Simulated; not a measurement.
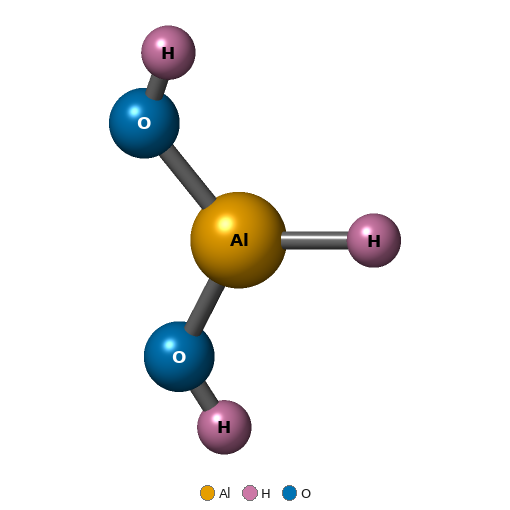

The computed structure is the end point of a PBE0-D4/def2-TZVP optimisation.

Describe the molecule.

It has 6 atoms: 1 aluminium, 3 hydrogen and 2 oxygen (AlH₃O₂). The point group is C2v. All atoms lie on one plane. Coordination: 1 Al trigonal planar; 2 O bent.

The parts below concern this one geometry. Atoms keep their numbers from picture to picture.

**Geometry**

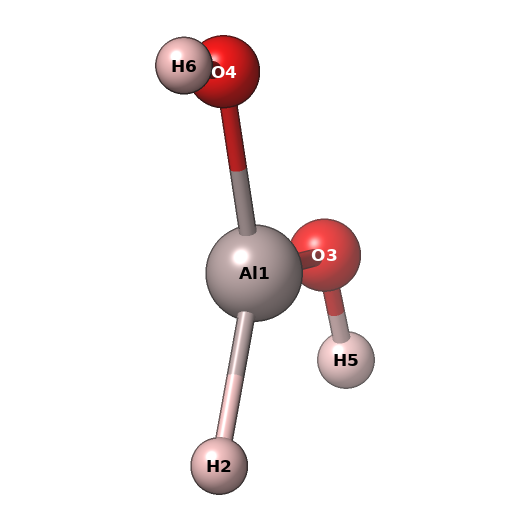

O3 lies behind Al1. The molecule seen a little off the Al1–O3 bond, Al1 in front. Atoms fade into the background with distance from the viewer.

**What is the torsion angle O4–Al1–O3–H5? The sign is positive where the front bond must turn clockwise to cover the back bond.**

180°, antiperiplanar (anti).

**Charges**

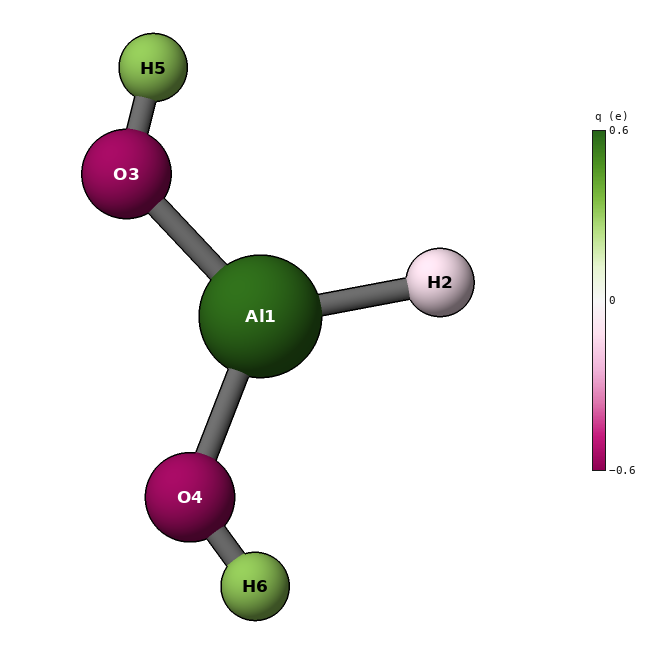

Atoms are coloured by their Mulliken charges. Properties computed with RKS PBE0-D4/def2-TZVP.

List the Mulliken charges.

| atom | value (e) |
| --- | --- |
| Al1 | 0.57 |
| H2 | −0.10 |
| O3 | −0.55 |
| O4 | −0.55 |
| H5 | 0.32 |
| H6 | 0.32 |

**Dipole moment**

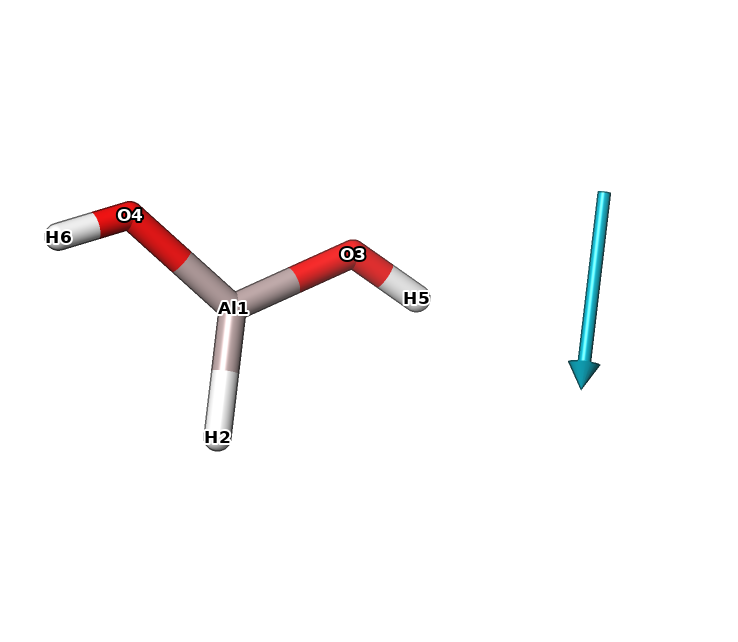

The arrow beside the molecule shows the direction of the dipole moment, from the negative to the positive end (its length means nothing). Method: RKS PBE0-D4/def2-TZVP.

**How large is the dipole moment?**

1.99 D; it points from the side of O3, O4 to the side of H2 (the outermost atoms at the two ends).

**Electronic properties**

Level of theory: RKS PBE0-D4/def2-TZVPP.

Predict the main results.

- HOMO energy (Kohn–Sham orbital): −8.71 eV
- LUMO energy (Kohn–Sham orbital): −0.14 eV
- HOMO–LUMO gap: 8.57 eV

Mulliken values depend strongly on the basis set and can even reverse the polarity of a bond.

Wall times with 6 atoms in the input: PBE0-D4/def2-TZVPP, 0.7 s; PBE0-D4/def2-TZVP relaxation, 7.5 s; PBE0-D4/def2-TZVP vibrational analysis, 18 s. They ran on 4 threads of Arm Neoverse V2. Launch command: `dft run in.yaml --threads 4 --pin off --events-out ev --progress --plain --max-ram 9574MiB`. Each time covers all that its run computed. The hosts were shared with other jobs. The program was a development build.
